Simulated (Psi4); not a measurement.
# SO$_{2}$F$_{2}$: single-point calculation

System: SO$_{2}$F$_{2}$, SMILES O=S(=O)(F)F.
Method: B3LYP/cc-pVDZ, RKS (Psi4 1.11).

The geometry comes from this level: PBE0-D4/def2-TZVP.

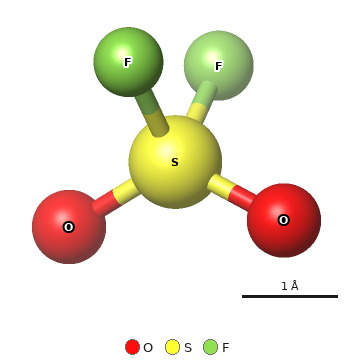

*The structure as given in the input (ball-and-stick view, seen at a tilt).*

Bond lengths as drawn: F–S 1.54 Å and O–S 1.40 Å.

## Input (calc.inp)
```
memory 1600 mb

molecule {
  0 1
  O     -0.388200    -0.151100     1.421700
  S      0.070900    -0.096900     0.095900
  O      1.129600    -0.862200    -0.418700
  F     -1.140900    -0.267600    -0.837400
  F      0.328600     1.377800    -0.261400
  symmetry c1
}

set basis cc-pVDZ
set scf_type df
set scf_initial_accelerator none

energy_value, wavefunction = energy('b3lyp', return_wfn=True)
print_variables()
```

Launch command:
```bash
psi4 -n 1 calc.inp calc.out
```

## Output
```
Psi4 1.11 release

   => Loading Basis Set <=

    Name: CC-PVDZ
    Role: ORBITAL
    Keyword: BASIS

         ---------------------------------------------------------
                                   SCF
                              RKS Reference
                        1 Threads,   1525 MiB Core
         ---------------------------------------------------------

  ==> Geometry <==

    Molecular point group: c1
    Full point group: C1

    Geometry (in Angstrom), charge = 0, multiplicity = 1:

       Center              X                  Y                   Z               Mass
    ------------   -----------------  -----------------  -----------------  -----------------
         O           -0.375381542551    -0.168619705453     1.439024900076    15.994914619570
         S            0.083718457449    -0.114419705453     0.113224900076    31.972071174400
         O            1.142418457449    -0.879719705453    -0.401375099924    15.994914619570
         F           -1.128081542551    -0.285119705453    -0.820075099924    18.998403162730
         F            0.341418457449     1.360280294547    -0.244075099924    18.998403162730

  Running in c1 symmetry.

  Rotational constants: A =      0.17039  B =      0.16831  C =      0.16802 [cm^-1]
  Rotational constants: A =   5108.04209  B =   5045.89519  C =   5037.14986 [MHz]
  Nuclear repulsion =  291.836081150759412

  Charge       = 0
  Multiplicity = 1
  Electrons    = 50
  Nalpha       = 25
  Nbeta        = 25

  ==> Algorithm <==

  SCF Algorithm Type is DF.
  DIIS enabled.
  MOM disabled.
  Fractional occupation disabled.
  Guess Type is SAD.
  Energy threshold   = 1.00e-06
  Density threshold  = 1.00e-06
  Integral threshold = 1.00e-12

  ==> Primary Basis <==

  Basis Set: CC-PVDZ
    Blend: CC-PVDZ
    Number of shells: 32
    Number of basis functions: 74
    Number of Cartesian functions: 79
    Spherical Harmonics?: true
    Max angular momentum: 2

  ==> DFT Potential <==

   => LibXC <=

    Version 7.1.2

   => Composite Functional: B3LYP <=

    B3LYP Hyb-GGA Exchange-Correlation Functional

    Deriv               =              1
    GGA                 =           TRUE
    Meta                =          FALSE

    Exchange Hybrid     =           TRUE
    MP2 Hybrid          =          FALSE

   => Exchange Functionals <=

    0.0800   Slater exchange
    0.7200         Becke 88

   => Exact (HF) Exchange <=

    0.2000               HF

   => Correlation Functionals <=

    0.1900   Vosko, Wilk & Nusair (VWN5_RPA)
    0.8100   Lee, Yang & Parr

   => LibXC Density Thresholds  <==

    XC_HYB_GGA_XC_B3LYP:  1.00E-15

   => Molecular Quadrature <=

    Radial Scheme          =       TREUTLER
    Pruning Scheme         =           NONE
    Nuclear Scheme         =       TREUTLER

    Blocking Scheme        =         OCTREE
    BS radius alpha        =              1
    Pruning alpha          =              1
    Radial Points          =             75
    Spherical Points       =            302
    Total Points           =         107037
    Total Blocks           =            871
    Max Points             =            256
    Max Functions          =             74
    Weights Tolerance      =       1.00E-15

   => Loading Basis Set <=

    Name: (CC-PVDZ AUX)
    Role: JKFIT
    Keyword: DF_BASIS_SCF

  ==> Integral Setup <==

  DFHelper Memory: AOs need 0.018 GiB; user supplied 0.919 GiB.
  SCF_SUBTYPE=INCORE selected. In-core MEM_DF algorithm will be used.
  Using in-core AOs.

  ==> MemDFJK: Density-Fitted J/K Matrices <==

    J tasked:                   Yes
    K tasked:                   Yes
    wK tasked:                   No
    Memory [MiB]:               941
    Algorithm:                 Core
    Schwarz Cutoff:           1E-12
    Mask sparsity (%):       0.0000
    Fitting Condition:        1E-10

   => Auxiliary Basis Set <=

  Basis Set: (CC-PVDZ AUX)
    Blend: CC-PVDZ-JKFIT
    Number of shells: 132
    Number of basis functions: 392
    Number of Cartesian functions: 454
    Spherical Harmonics?: true
    Max angular momentum: 3

  Cached 100.0% of DFT collocation blocks in 0.199 [GiB].

  Minimum eigenvalue in the overlap matrix is 1.5451242289E-02.
  Reciprocal condition number of the overlap matrix is 4.5962406577E-03.
    Using symmetric orthogonalization.

  ==> Pre-Iterations <==

  SCF Guess: Superposition of Atomic Densities via on-the-fly atomic UHF (no occupation information).

   -------------------------
    Irrep   Nso     Nmo
   -------------------------
     A         74      74
   -------------------------
    Total      74      74
   -------------------------

  ==> Iterations <==

                           Total Energy        Delta E     RMS |[F,P]|

   @DF-RKS iter SAD:  -748.74361852979564   -7.48744e+02   0.00000e+00
   @DF-RKS iter   1:  -747.91437745755832    8.29241e-01   1.29147e-02 DIIS
   @DF-RKS iter   2:  -747.11809166138062    7.96286e-01   2.34117e-02 DIIS
   @DF-RKS iter   3:  -748.22616727323282   -1.10808e+00   3.05255e-03 DIIS
   @DF-RKS iter   4:  -748.24151283720971   -1.53456e-02   1.01925e-03 DIIS
   @DF-RKS iter   5:  -748.24325077378023   -1.73794e-03   1.99649e-04 DIIS
   @DF-RKS iter   6:  -748.24333940792201   -8.86341e-05   2.68647e-05 DIIS
   @DF-RKS iter   7:  -748.24334095201732   -1.54410e-06   2.09504e-06 DIIS
   @DF-RKS iter   8:  -748.24334096080781   -8.79049e-09   7.21798e-07 DIIS
  Energy and wave function converged.

  ==> Post-Iterations <==

   Electrons on quadrature grid:
      Ntotal   =   49.9999222968 ; deviation = -7.770e-05

    Orbital Energies [Eh]
    ---------------------

    Doubly Occupied:

       1A    -89.226624     2A    -24.787942     3A    -24.787911
       4A    -19.200111     5A    -19.200092     6A     -8.255931
       7A     -6.220228     8A     -6.219631     9A     -6.216963
      10A     -1.370768    11A     -1.294293    12A     -1.167409
      13A     -1.100764    14A     -0.734784    15A     -0.652335
      16A     -0.583686    17A     -0.571885    18A     -0.523677
      19A     -0.517421    20A     -0.492047    21A     -0.473937
      22A     -0.428734    23A     -0.418472    24A     -0.377667
      25A     -0.362278

    Virtual:

      26A      0.009153    27A      0.034582    28A      0.085066
      29A      0.170113    30A      0.399305    31A      0.400403
      32A      0.416499    33A      0.425849    34A      0.527088
      35A      0.574069    36A      0.750591    37A      0.753358
      38A      0.758354    39A      0.882155    40A      0.927071
      41A      0.982155    42A      1.023489    43A      1.050354
      44A      1.102205    45A      1.145377    46A      1.175444
      47A      1.179649    48A      1.287819    49A      1.322131
      50A      1.348555    51A      1.778145    52A      1.874229
      53A      2.069703    54A      2.446571    55A      2.524306
      56A      2.525341    57A      2.546941    58A      2.555041
      59A      2.621240    60A      2.695138    61A      2.770731
      62A      2.931332    63A      3.231293    64A      3.311013
      65A      3.451112    66A      3.462165    67A      3.467998
      68A      3.469013    69A      3.477687    70A      3.595136
      71A      3.617635    72A      3.633426    73A      3.844458
      74A      3.934558

    Final Occupation by Irrep:
              A
    DOCC [    25 ]
    NA   [    25 ]
    NB   [    25 ]

  @DF-RKS Final Energy:  -748.24334096080781

   => Energetics <=

    Nuclear Repulsion Energy =            291.8360811507594121
    One-Electron Energy =               -1612.8603590710897606
    Two-Electron Energy =                 624.4570236312802081
    DFT Exchange-Correlation Energy =     -51.6760866717576306
    Empirical Dispersion Energy =           0.0000000000000000
    VV10 Nonlocal Energy =                  0.0000000000000000
    Total Energy =                       -748.2433409608078136

Computation Completed

Properties will be evaluated at   0.000000,   0.000000,   0.000000 [a0]

Properties computed using the SCF density matrix

 Multipole Moments:

 ------------------------------------------------------------------------------------
     Multipole            Electronic (a.u.)      Nuclear  (a.u.)        Total (a.u.)
 ------------------------------------------------------------------------------------

 L = 1.  Multiply by 2.5417464519 to convert [e a0] to [Debye]
 Dipole X            :         -0.9246754            0.7479968           -0.1766786
 Dipole Y            :          1.2637813           -1.0223140            0.2414673
 Dipole Z            :         -1.2511770            1.0118444           -0.2393326
 Magnitude           :                                                    0.3831473

 ------------------------------------------------------------------------------------

	total time  =          3 seconds =       0.05 minutes

  Variable Map:
  ----------------------------------------------------------------------------
  "CURRENT ENERGY"              =>    -748.243340960808
  "CURRENT REFERENCE ENERGY"    =>    -748.243340960808
  "DD SOLVATION ENERGY"         =>       0.000000000000
  "DFT FUNCTIONAL TOTAL ENERGY" =>    -748.243340960808
  "DFT TOTAL ENERGY"            =>    -748.243340960808
  "DFT VV10 ENERGY"             =>       0.000000000000
  "DFT XC ENERGY"               =>     -51.676086671758
  "GRID ELECTRONS ALPHA"        =>      24.999961148396
  "GRID ELECTRONS BETA"         =>      24.999961148396
  "GRID ELECTRONS TOTAL"        =>      49.999922296791
  "NUCLEAR REPULSION ENERGY"    =>     291.836081150759
  "ONE-ELECTRON ENERGY"         =>   -1612.860359071090
  "PCM POLARIZATION ENERGY"     =>       0.000000000000
  "PE ENERGY"                   =>       0.000000000000
  "SCF ITERATION ENERGY"        =>    -748.243340960808
  "SCF ITERATIONS"              =>       8.000000000000
  "SCF TOTAL ENERGY"            =>    -748.243340960808
  "TWO-ELECTRON ENERGY"         =>     624.457023631280
  "XC GRID RADIAL POINTS"       =>      75.000000000000
  "XC GRID SPHERICAL POINTS"    =>     302.000000000000
  "XC GRID TOTAL POINTS"        =>  107037.000000000000

  Array Variable Map:
  ----------------------------------------------------------------------------
  "CURRENT DIPOLE"              =>      -0.176678575271 ... -0.239332629351 1 by 3
  "SCF DIPOLE"                  =>      -0.176678575271 ... -0.239332629351 1 by 3
  "SCF TOTAL ENERGIES"          =>    -748.743618529796 ... -748.243340960808 1 by 9

    Psi4 run time: 0:00:02.14
```

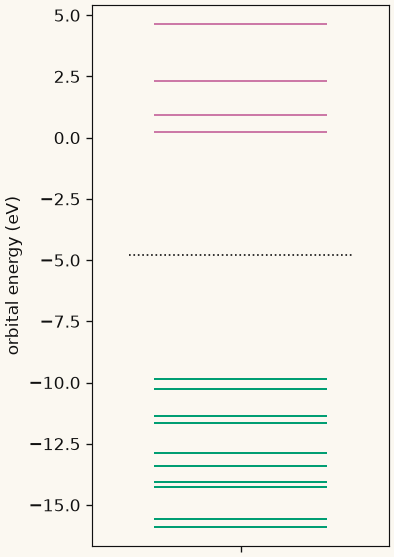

*Orbital energies near the frontier; the dotted line parts filled from empty levels, and levels within 0.02 eV of each other stand side by side.*

Highest filled −9.86 eV, lowest empty 0.25 eV, 10.11 eV apart.

## Key numbers

```csv
quantity,value
outcome,converged
total energy,−748.243341 hartree
basis functions,74
HOMO,−9.86 eV
LUMO,0.25 eV
dipole moment,0.97 D
hardware,"1 thread of Intel Xeon (Granite Rapids), 128 GiB of memory available, shared host"
wall time,2.9 s
peak memory,0.46 GiB
```
